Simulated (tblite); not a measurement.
## Geometry relaxation, with input and output: Si10H10O15

Si10H10O15, computed with GFN2-xTB geometry optimisation, gas phase (tblite 0.8.0).

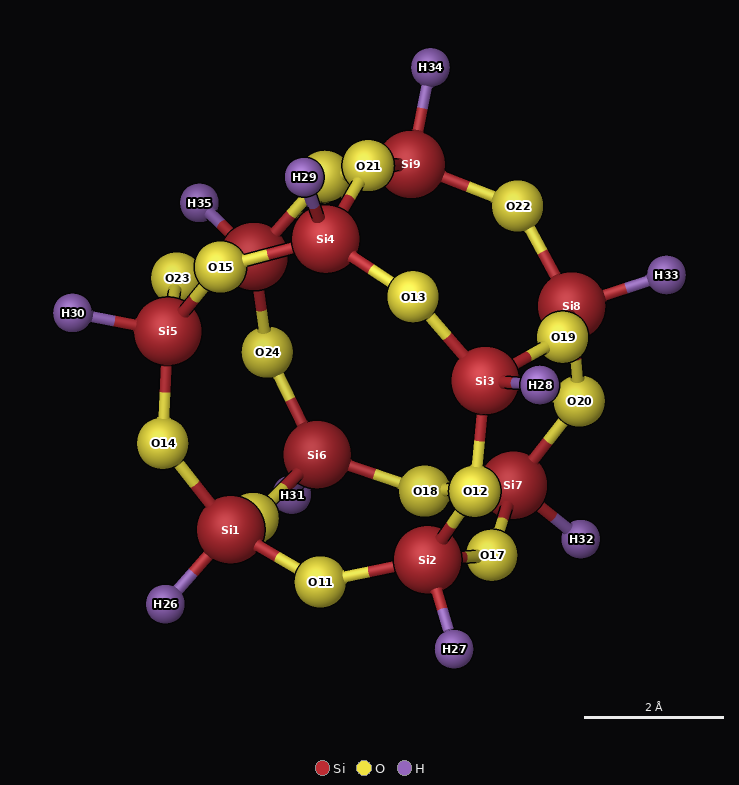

Fig. 1: The input geometry (ball-and-stick view, seen at a tilt; atoms are numbered from 1 in the order of the input).

### Input file
```
{"job": {"kind": "relax", "xc": "GFN2-xTB", "basis": "xTB"}, "charge": 0, "multiplicity": 1}
Si     2.641900    -0.001800     1.548400
Si     0.811700     2.510600     1.543100
Si    -2.128200     1.547700     1.551000
Si    -2.134100    -1.545600     1.543800
Si     0.813900    -2.509200     1.553400
Si     2.633700    -0.000500    -1.552600
Si     0.815000     2.509700    -1.553300
Si    -2.130000     1.552700    -1.548500
Si    -2.130700    -1.552100    -1.550400
Si     0.812100    -2.508800    -1.548400
O      2.094100     1.521800     1.880400
O     -0.803200     2.462200     1.882500
O     -2.594400     0.000700     1.887500
O      2.098400    -1.523600     1.879800
O     -0.802900    -2.459100     1.882700
O      3.200800     0.000600     0.006300
O      0.990100     3.047900     0.000900
O      2.095100     1.519600    -1.883500
O     -2.591600     1.884300     0.002500
O     -0.797900     2.465100    -1.879800
O     -2.593300    -1.878700     0.001500
O     -2.591900     0.001500    -1.882700
O      0.993100    -3.041400     0.006600
O      2.092000    -1.527300    -1.884000
O     -0.800200    -2.461600    -1.881600
H      3.872300    -0.000900     2.282200
H      1.199200     3.690900     2.279000
H     -3.138300     2.280300     2.280900
H     -3.137100    -2.279300     2.277700
H      1.199600    -3.688200     2.283100
H      3.882000     0.000600    -2.280800
H      1.196600     3.689900    -2.279500
H     -3.138700     2.279800    -2.281600
H     -3.135600    -2.281000    -2.276000
H      1.199700    -3.686800    -2.283000
```

The first line tells a small driver script what to run in tblite; the rest is the geometry in Å.

Run as:
```bash
OMP_NUM_THREADS=2 python <driver script> task.json out
```

### What the program printed
```
step      E/eV     max force
  0   -2314.08977    2.360
  1   -2315.29334    1.987
  2   -2316.91078    1.493
  3   -2317.46582    1.263
  4   -2317.91441    0.548
  5   -2318.00609    0.420
  6   -2318.11984    0.413
  7   -2318.20485    0.380
  8   -2318.24142    0.201
  9   -2318.24951    0.131
 10   -2318.25373    0.106
 11   -2318.25928    0.126
 12   -2318.26254    0.072
 13   -2318.26369    0.044
 14   -2318.26429    0.035
 15   -2318.26534    0.060
 16   -2318.26691    0.083
 17   -2318.26846    0.070
 18   -2318.26917    0.031
 19   -2318.26932    0.012
```

### Trajectory as extended XYZ (Å, eV, eV/Å), 3 of the 20 frames kept, from step=0 to step=19
```
35
Properties=species:S:1:pos:R:3:forces:R:3 step=0 energy=-2314.08977
Si    2.6419   -0.0018    1.5484    1.4690   0.0650  -0.5110
Si    0.8117    2.5106    1.5431    0.6620   1.5770  -0.3870
Si   -2.1282    1.5477    1.5510   -1.6340   1.0340  -0.5680
Si   -2.1341   -1.5456    1.5438   -1.4290  -1.0530  -0.4080
Si    0.8139   -2.5092    1.5534    0.5500  -1.5400  -0.5520
Si    2.6337   -0.0005   -1.5526    1.8850  -0.1280   0.7530
Si    0.8150    2.5097   -1.5533    0.5950   1.6080   0.7540
Si   -2.1300    1.5527   -1.5485   -1.5720   0.9610   0.6570
Si   -2.1307   -1.5521   -1.5504   -1.5160  -0.8400   0.6830
Si    0.8121   -2.5088   -1.5484    0.6170  -1.7170   0.7200
O     2.0941    1.5218    1.8804   -1.9000  -1.3010  -0.3340
O    -0.8032    2.4622    1.8825    0.8240  -2.0930  -0.3040
O    -2.5944    0.0007    1.8875    2.3020   0.0220  -0.3470
O     2.0984   -1.5236    1.8798   -1.8770   1.2880  -0.2780
O    -0.8029   -2.4591    1.8827    0.7510   2.1420  -0.3200
O     3.2008    0.0006    0.0063   -1.5630  -0.0100  -0.4100
O     0.9901    3.0479    0.0009   -0.4900  -1.4900  -0.2230
O     2.0951    1.5196   -1.8835   -1.8820  -1.2520   0.2970
O    -2.5916    1.8843    0.0025    1.3280  -0.9600  -0.0810
O    -0.7979    2.4651   -1.8798    0.6810  -2.1360   0.2710
O    -2.5933   -1.8787    0.0015    1.2840   0.9120  -0.1810
O    -2.5919    0.0015   -1.8827    2.3360  -0.0350   0.3340
O     0.9931   -3.0414    0.0066   -0.5270   1.4700  -0.2110
O     2.0920   -1.5273   -1.8840   -1.7540   1.4790   0.3170
O    -0.8002   -2.4616   -1.8816    0.7130   2.1000   0.2890
H     3.8723   -0.0009    2.2822    0.2550   0.0040   0.3600
H     1.1992    3.6909    2.2790    0.0020   0.0400   0.2330
H    -3.1383    2.2803    2.2809   -0.0120   0.0110   0.2270
H    -3.1371   -2.2793    2.2777   -0.0550  -0.0360   0.2460
H     1.1996   -3.6882    2.2831    0.0250  -0.1130   0.2890
H     3.8820    0.0006   -2.2808    0.0050  -0.0090  -0.2160
H     1.1966    3.6899   -2.2795    0.0590   0.1440  -0.3100
H    -3.1387    2.2798   -2.2816   -0.0250   0.0350  -0.2380
H    -3.1356   -2.2810   -2.2760   -0.1160  -0.0860  -0.3050
H     1.1997   -3.6868   -2.2830    0.0120  -0.0920  -0.2470
35
Properties=species:S:1:pos:R:3:forces:R:3 step=10 energy=-2318.25373
Si    2.6701    0.0001    1.5402   -0.0800  -0.0020   0.0040
Si    0.8252    2.5412    1.5391   -0.0390  -0.0870   0.0040
Si   -2.1616    1.5709    1.5411    0.0840  -0.0570   0.0090
Si   -2.1615   -1.5688    1.5409    0.0750   0.0610   0.0050
Si    0.8251   -2.5396    1.5410   -0.0300   0.0850   0.0070
Si    2.6710   -0.0001   -1.5402   -0.1020   0.0030  -0.0270
Si    0.8257    2.5410   -1.5407   -0.0320  -0.0950  -0.0280
Si   -2.1609    1.5705   -1.5398    0.0840  -0.0520  -0.0170
Si   -2.1610   -1.5690   -1.5396    0.0850   0.0500  -0.0240
Si    0.8256   -2.5404   -1.5392   -0.0330   0.0960  -0.0260
O     1.8237    1.3260    1.9072   -0.0080  -0.0110  -0.0370
O    -0.6973    2.1466    1.9084    0.0030  -0.0140  -0.0430
O    -2.2576    0.0010    1.9106    0.0150   0.0010  -0.0420
O     1.8260   -1.3267    1.9101   -0.0110   0.0140  -0.0430
O    -0.6971   -2.1432    1.9087    0.0040   0.0120  -0.0400
O     3.1585   -0.0003   -0.0003   -0.0920   0.0000   0.0290
O     0.9770    3.0057   -0.0011   -0.0300  -0.0890   0.0170
O     1.8247    1.3259   -1.9094   -0.0120  -0.0070   0.0450
O    -2.5556    1.8569    0.0004    0.0730  -0.0550   0.0040
O    -0.6974    2.1471   -1.9088    0.0050  -0.0150   0.0440
O    -2.5564   -1.8543    0.0004    0.0740   0.0520   0.0120
O    -2.2550    0.0007   -1.9094    0.0130   0.0010   0.0420
O     0.9764   -3.0041    0.0008   -0.0280   0.0860   0.0140
O     1.8254   -1.3263   -1.9089   -0.0140   0.0060   0.0430
O    -0.6973   -2.1460   -1.9074    0.0030   0.0160   0.0430
H     3.8840    0.0006    2.3272   -0.0410   0.0010   0.0180
H     1.2008    3.6963    2.3237   -0.0100  -0.0330   0.0280
H    -3.1436    2.2851    2.3266    0.0290  -0.0210   0.0240
H    -3.1441   -2.2841    2.3243    0.0290   0.0210   0.0290
H     1.1996   -3.6940    2.3275   -0.0120   0.0330   0.0230
H     3.8859   -0.0003   -2.3250   -0.0380   0.0010  -0.0250
H     1.2008    3.6962   -2.3263   -0.0120  -0.0400  -0.0230
H    -3.1434    2.2844   -2.3252    0.0290  -0.0220  -0.0240
H    -3.1432   -2.2845   -2.3241    0.0310   0.0250  -0.0240
H     1.2006   -3.6951   -2.3252   -0.0120   0.0350  -0.0230
35
Properties=species:S:1:pos:R:3:forces:R:3 step=19 energy=-2318.26932
Si    2.6603    0.0004    1.5455    0.0000   0.0000  -0.0030
Si    0.8221    2.5312    1.5444   -0.0030  -0.0020   0.0040
Si   -2.1529    1.5647    1.5455    0.0000   0.0010  -0.0030
Si   -2.1530   -1.5627    1.5455    0.0010   0.0040   0.0030
Si    0.8217   -2.5298    1.5459    0.0010   0.0010   0.0000
Si    2.6604    0.0000   -1.5447    0.0000  -0.0020  -0.0020
Si    0.8224    2.5310   -1.5455   -0.0030  -0.0070  -0.0030
Si   -2.1525    1.5644   -1.5451   -0.0020   0.0000   0.0000
Si   -2.1524   -1.5634   -1.5446    0.0010   0.0060  -0.0040
Si    0.8221   -2.5307   -1.5441    0.0030   0.0050  -0.0040
O     1.8211    1.3240    1.9204    0.0000  -0.0010   0.0050
O    -0.6962    2.1432    1.9201   -0.0020  -0.0030   0.0050
O    -2.2531    0.0010    1.9220    0.0020   0.0040   0.0040
O     1.8222   -1.3237    1.9212    0.0010   0.0020   0.0070
O    -0.6962   -2.1401    1.9207    0.0000  -0.0010   0.0070
O     3.1288    0.0001    0.0005   -0.0110   0.0000  -0.0040
O     0.9668    2.9763   -0.0006    0.0000  -0.0050   0.0000
O     1.8217    1.3238   -1.9207    0.0020  -0.0040  -0.0030
O    -2.5319    1.8390    0.0001    0.0100  -0.0060  -0.0020
O    -0.6960    2.1429   -1.9208   -0.0050  -0.0020  -0.0040
O    -2.5317   -1.8372    0.0005    0.0050   0.0020  -0.0010
O    -2.2513    0.0004   -1.9210    0.0010   0.0040  -0.0040
O     0.9670   -2.9754    0.0010   -0.0030   0.0060  -0.0030
O     1.8218   -1.3239   -1.9205    0.0010   0.0030  -0.0010
O    -0.6959   -2.1418   -1.9198    0.0000  -0.0010  -0.0040
H     3.8661    0.0013    2.3430    0.0040  -0.0010  -0.0070
H     1.1949    3.6778    2.3418    0.0020   0.0050  -0.0070
H    -3.1281    2.2742    2.3428   -0.0020   0.0010  -0.0090
H    -3.1281   -2.2719    2.3429   -0.0050  -0.0040  -0.0070
H     1.1932   -3.6766    2.3437    0.0020  -0.0050  -0.0070
H     3.8663    0.0002   -2.3425    0.0000   0.0000   0.0110
H     1.1953    3.6769   -2.3437    0.0020   0.0070   0.0070
H    -3.1284    2.2732   -2.3424    0.0010  -0.0010   0.0110
H    -3.1279   -2.2719   -2.3422   -0.0050  -0.0040   0.0080
H     1.1947   -3.6774   -2.3417    0.0010  -0.0040   0.0090
```

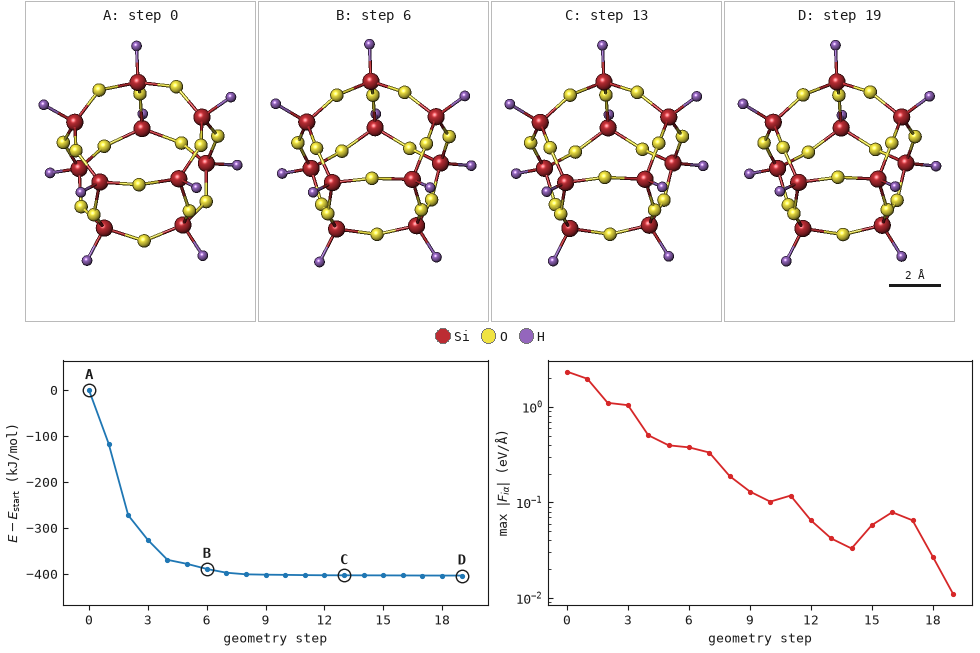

Fig. 2: Frames of the relaxation (ball-and-stick view, seen at a tilt) above the curves, on which the letters mark them (steps are counted from 0).

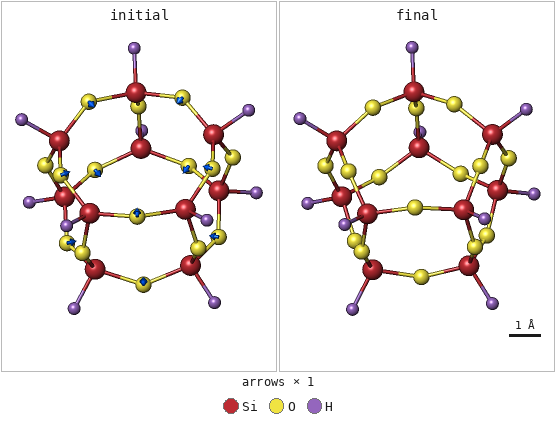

Fig. 3: Before (left) and after (right) the relaxation, at one scale (ball-and-stick view, seen at a tilt). The blue arrows give the displacements, at true length. The largest moves after the best rigid fit, 0.34 Å, are those of 9 atoms (O11, O12, O13, O14 and others). By element the largest moves are O 0.34 Å, H 0.07 Å, Si 0.03 Å. Among the contacts that change: Si6–O16 1.659 → 1.615 Å, Si10–O23 1.654 → 1.614 Å, Si1–O16 1.640 → 1.614 Å, Si1–H26 1.433 → 1.446 Å. Among the angles that change: O12–Si3–O13 135.1° → 110.5°, O13–Si4–O15 134.5° → 110.5°, O11–Si2–O12 134.3° → 110.4°. The energy falls by 403.3 kJ/mol in 19 geometry steps. The largest force component goes from 2.3 to 0.011 eV/Å. (Atoms are counted from 1 in the order of the input.)

### Key numbers

```tsv
quantity	value
outcome	converged
total energy	−2318.2693 eV
HOMO	−11.94 eV
LUMO	−4.55 eV
point group	D5h
dipole moment	0.01 D
hardware	2 CPU threads, shared host
wall time	1.5 s (CPU time 1.9 s)
peak memory	0.16 GiB
```

Hardware: 2 threads of Arm Neoverse N1. The machine was shared with other jobs.
